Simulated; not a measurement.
# AlFH2O2: what the fields show

The calculation's input:

```
crystal:
  periodic: [false, false, false]
  atoms:
    - { symbol: Al, position_ang: [0.0, 0.0, 0.0] }
    - { symbol: F, position_ang: [0.0, 0.0, 1.69] }
    - { symbol: O, position_ang: [1.5415, 0.0, -0.89] }
    - { symbol: H, position_ang: [1.8414, -0.9519, -1.0449] }
    - { symbol: O, position_ang: [-1.5415, 0.0, -0.89] }
    - { symbol: H, position_ang: [-2.0512, -0.8467, -0.6815] }
basis:
  gaussian: { orbitals: cc-pVDZ }
hamiltonian:
  xc: pbe0
relax:
  f_tol: 0.02
  max_steps: 40
output:
  orbitals: {}
```

Launched as:

```sh
dft run input.yaml --threads 1 --pin off --max-ram 2048MiB --backend cpu --events-out ev --progress --plain --runs-dir out
```

The fields are those of the run's last geometry, not of the input's.

Level of theory: RKS PBE0/cc-pVDZ.

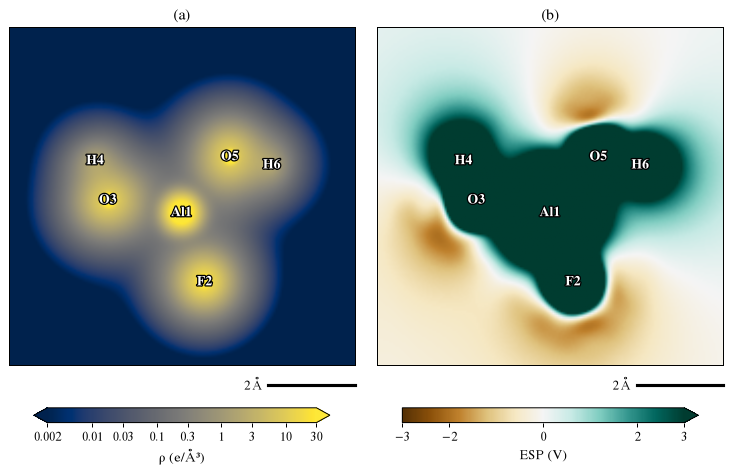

Figure 1. (a) total electron density; (b) molecular electrostatic potential on the molecular plane.

What do the fields say about this system?

- The section cuts through Al, F, O and H sites.
- Al–F (1.68 Å): ρ at the midpoint is about 0.71 e/Å³.
- Al–O (1.71 Å): ρ at the midpoint is about 0.77 e/Å³.
- O–H (0.96 Å): ρ is about 3.7 e/Å³ halfway.
- In this plane, outside the dense part of the molecule, the potential is most negative (−2.0 V) near O3.

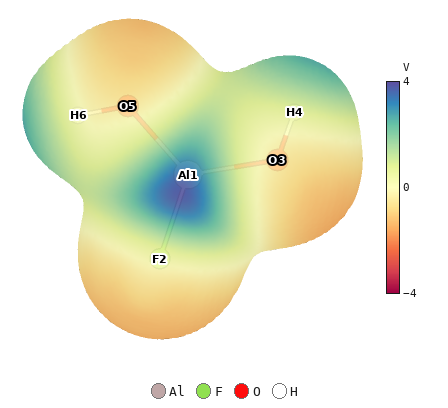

Figure 2. The molecular electrostatic potential painted on the density surface at 0.002 e/bohr³, seen across its widest extent; red is negative and blue positive.

Which sites attract a positive test charge, and which a negative one?

A positive charge is drawn to the negative regions and a negative charge to the positive ones. The most negative region (about −1.5 V) lies over O3, the most positive (about +3.7 V) over Al1. O3 is a likely acceptor of a hydrogen bond.

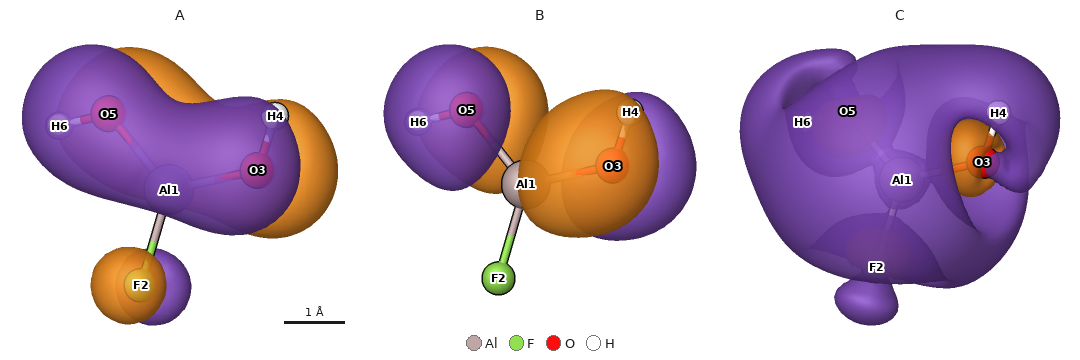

Figure 3. Three frontier orbitals at ±0.06 Å⁻³ᐟ² (orange and purple are the two phases), in no order.

Order the three orbitals by energy and name them.

A is the HOMO−1 (−9.57 eV). It lies mainly on O5 (about 45 %) and O3 (about 35 %); it changes sign across the molecular plane (π type); π-bonding across Al1–O3 and Al1–O5. B is the HOMO (−9.08 eV). Its weight (Hirshfeld) is mainly on O3 (about 50 %) and O5 (about 40 %); it changes sign across the molecular plane (π type). C is the LUMO (−0.74 eV). It lies mainly on Al1 (about 60 %), O5 (about 10 %), O3 (about 10 %) and F2 (about 10 %); it is symmetric in the molecular plane (an in-plane orbital: σ, lone-pair or in-plane π type).

What is the HOMO–LUMO gap?

8.34 eV between the orbital energies.

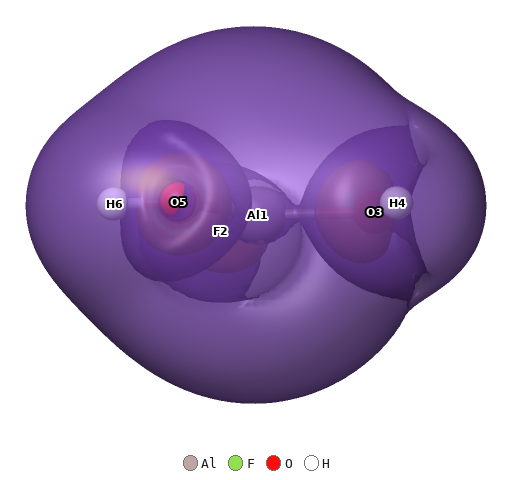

Figure 4. One frontier orbital at ±0.05 Å⁻³ᐟ² (orange and purple are the two phases), seen from one side.

Which orbital is it: HOMO or LUMO?

The LUMO, at −0.74 eV. By Hirshfeld shares it lies mainly on Al1 (about 60 %), O5 (about 10 %), O3 (about 10 %) and F2 (about 10 %); it is symmetric in the molecular plane (an in-plane orbital: σ, lone-pair or in-plane π type).

Time and hardware: the PBE0/cc-pVDZ relaxation behind this (6 atoms in its input) took 14 s (wall time) on one thread of Intel Xeon 6975P-C (Granite Rapids), with a peak memory of 0.14 GiB. The host was shared with other jobs. The program was a development build.
